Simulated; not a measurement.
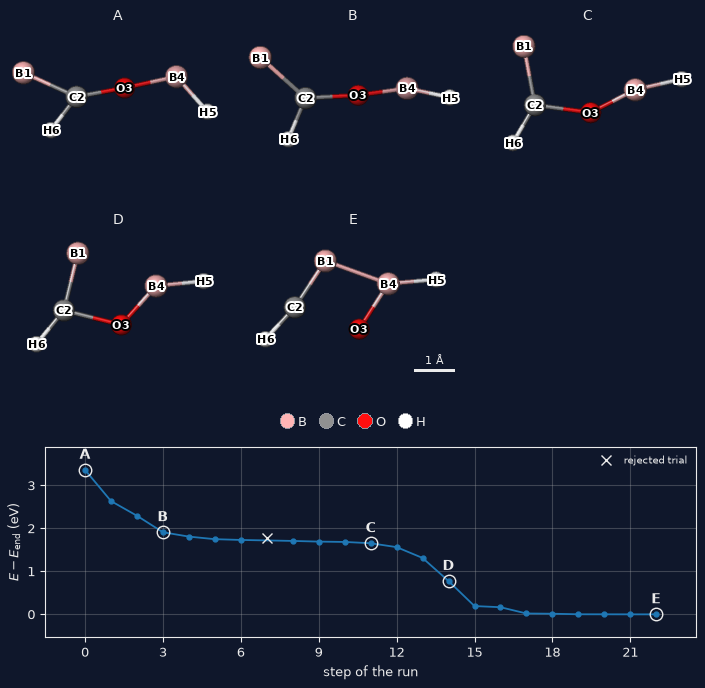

Frames of a relaxation of CH2B2O, marked on the history of the run. Style: ball-and-stick. Shown face on.



Level of theory: RKS PBE-D4/def2-SVP.

Input
```yaml
crystal:
  periodic: [false, false, false]
  atoms:
    - {symbol: B, position_ang: [0.581549, -2.444154, 1.109538]}
    - {symbol: C, position_ang: [-0.073659, -1.469245, 0.234488]}
    - {symbol: O, position_ang: [-0.114384, -0.267224, -0.060237]}
    - {symbol: B, position_ang: [-0.127417, 1.046922, -0.351336]}
    - {symbol: H, position_ang: [-0.885845, 1.396173, -1.199940]}
    - {symbol: H, position_ang: [-0.773961, -2.263311, 0.285826]}
basis:
  gaussian: {orbitals: def2-SVP}
hamiltonian: {xc: pbe, dispersion: d4}
relax: {f_tol: 0.03, max_steps: 250}
```

Launched with:
```bash
dft run in.yaml --threads 2 --pin off --events-out ev --progress --plain --max-ram 4352MiB
```

**What happens along the run?**

B1 moves most after the best rigid fit: 1.73 Å. Largest moves by element: B 1.73 Å, O 0.93 Å, H 0.93 Å, C 0.46 Å. Some distances before and after: B1–B4 3.850 → 1.678 Å, B1–H6 1.596 → 2.477 Å, B1–O3 2.567 → 1.909 Å, C2–O3 1.238 → 1.706 Å. New bonds form: B1–B4 (3.85 → 1.68 Å). Bonds break: C2–O3 (1.24 → 1.71 Å). Among the angles between lasting bonds that change: B1–C2–H6 76.6° → 170.8°, O3–B4–H5 116.5° → 127.9°. Over 21 accepted moves (22 points after the start) the energy falls by 3.362 eV. The largest force component goes from 6.6 to 0.0082 eV/Å. The line search rejected the trial step at point 7 of the run, counted from 0. From step 0 to 3: B and H atoms move most (0.44 Å), energy −1.451 eV. From step 3 to 11: B1 moves most (0.75 Å), energy −0.256 eV. From step 11 to 14: B1 moves most (0.58 Å), energy −0.880 eV. From step 14 to 22: B1 moves most (0.35 Å), energy −0.775 eV.

Time and hardware: the run behind this (6 atoms in its input) took 20 s on 2 threads of Intel Xeon Platinum 8259CL. The host was shared, and the program was a development build.
